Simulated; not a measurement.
**C3H6BO (charge +1): density, localisation and related maps**

The calculation's input:

```
crystal:
  periodic: [false, false, false]
  atoms:
    - {symbol: C, position_ang: [-0.938983, 0.627359, 0.238082]}
    - {symbol: C, position_ang: [-1.332284, -0.073745, 1.538203]}
    - {symbol: C, position_ang: [-1.861490, -1.363804, 1.114552]}
    - {symbol: B, position_ang: [-1.309241, -0.409973, -0.850227]}
    - {symbol: O, position_ang: [-1.864341, -1.573718, -0.132048]}
    - {symbol: H, position_ang: [-1.255913, -0.484930, -2.037773]}
    - {symbol: H, position_ang: [-1.470464, 1.582306, 0.076107]}
    - {symbol: H, position_ang: [0.131346, 0.896165, 0.188211]}
    - {symbol: H, position_ang: [-0.514102, -0.253496, 2.266726]}
    - {symbol: H, position_ang: [-2.100936, 0.434409, 2.157274]}
    - {symbol: H, position_ang: [-2.253736, -2.164706, 1.760794]}
basis:
  gaussian:
    orbitals: def2-TZVPD
total_charge: 1
hamiltonian:
  xc: {name: PBE0}
output: {forces: true, orbitals: {seedname: orbitals}}
```

Launched as:

```sh
dft run input.yaml --threads 2 --pin off --max-ram 4350MiB --events-out events.jsonl --progress --plain --runs-dir runs
```

Geometry: PBE0-D3(BJ)/def2-SVP.

Theory: isolated molecule in a Gaussian basis; Kohn-Sham density functional theory, functional PBE0.

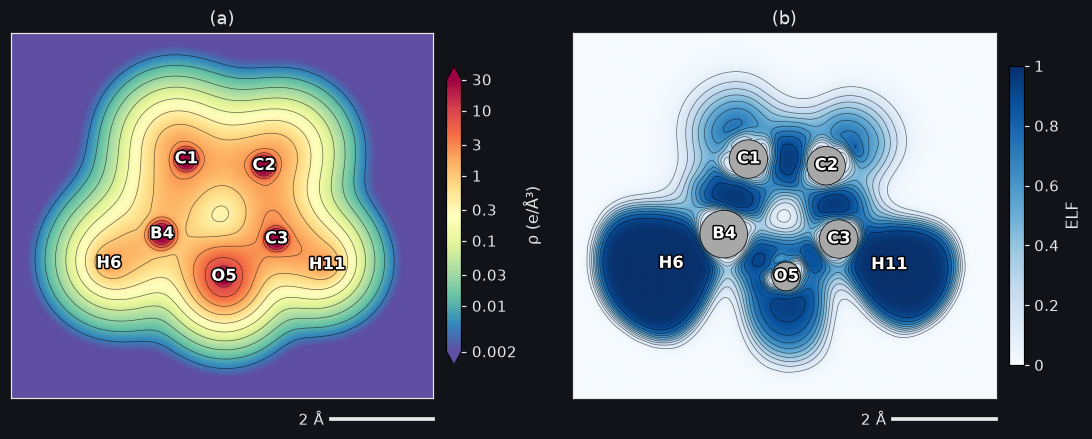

Figure 1. (a) electron density; (b) electron localisation function on the plane of atoms C1, C2 and C3. Grey discs cover the atomic cores in the ELF map.

Q: Read the bonding off the picture.

A: The plane passes through C, B, O and H nuclei. C–O (1.26 Å): ρ at the midpoint is about 3 e/Å³; the ELF peaks at about 0.85 between the atoms: a short, strongly polar bond. C–C (1.46 Å): ρ at the midpoint is about 2 e/Å³; the ELF peaks at about 0.95 between the atoms: a covalent bond. B–O (1.48 Å): the density is about 1.6 e/Å³ at the midpoint; the ELF peaks at about 0.90 between the atoms: a polar covalent bond. C–B (1.55 Å): the density is about 1.5 e/Å³ at the midpoint; the ELF peaks at about 1 between the atoms, as expected for a shared electron pair. C–H (1.10 Å): ρ at the midpoint is about 2.2 e/Å³; the ELF climbs to about 1 towards the hydrogen, as it does in any bond to H (an ordinary covalent bond to hydrogen). The ELF also peaks beside O5, away from the bonds: lone-pair regions.

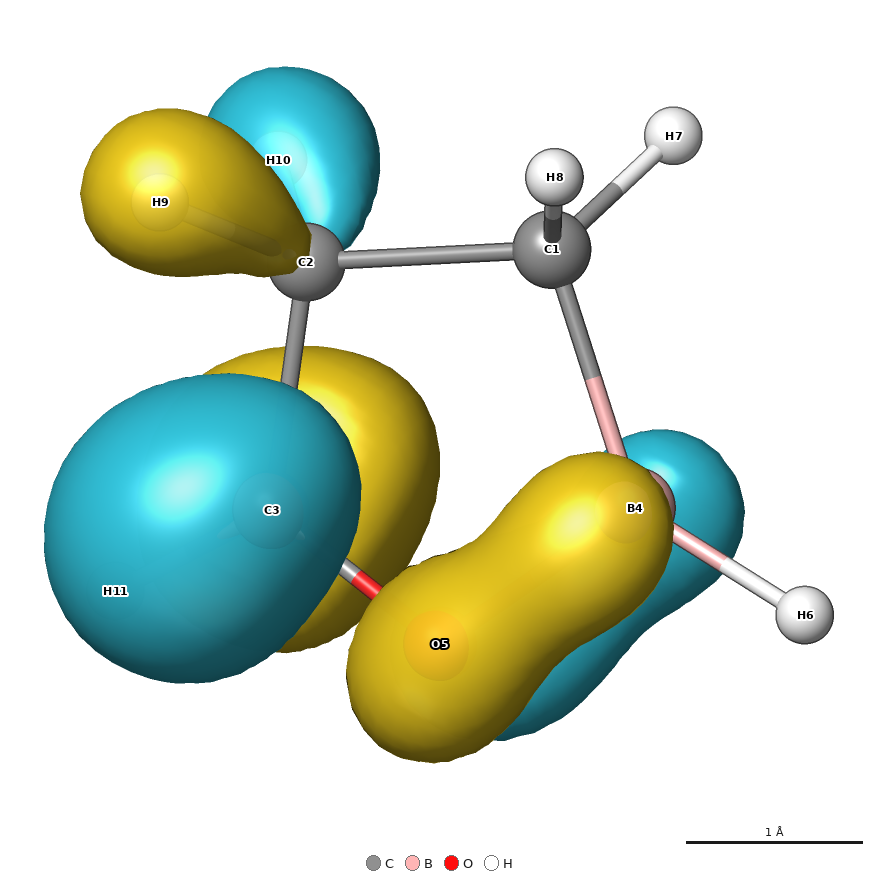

Figure 2. The LUMO at ±0.15 Å⁻³ᐟ² (yellow and cyan are the two phases), seen at a tilt.

Q: Where does this orbital lie, and at what energy?

A: By Hirshfeld shares it lies mainly on C3 (about 50 %), O5 (about 15 %), B4 (about 10 %) and C2 (about 10 %). Its energy is −8.53 eV.

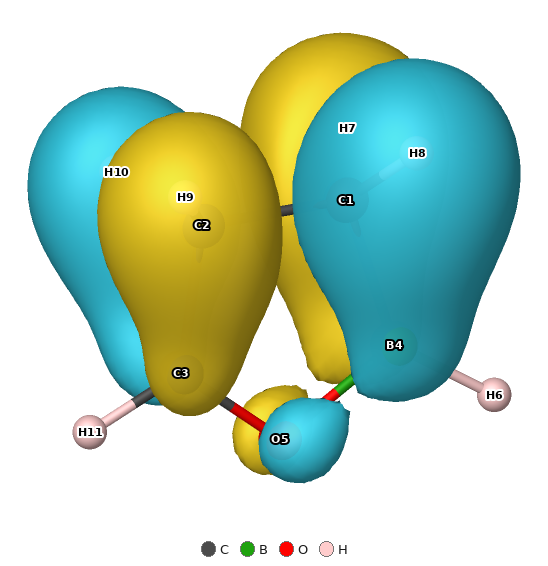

Figure 3. The HOMO−1 at ±0.08 Å⁻³ᐟ² (yellow and cyan are the two phases), seen at a tilt.

Q: What is the character of this orbital?

A: It lies mainly on C1 (about 30 %), C2 (about 15 %), H7 (about 15 %), H8 (about 15 %), H10 (about 5 %) and H9 (about 5 %). Its energy is −15.97 eV.

Time and hardware: the run behind this (11 atoms in its input) took 14 s of wall time on 2 threads of Intel Xeon at 2.5 GHz (Skylake/Cascade Lake). The host was shared, and the program was a development build.
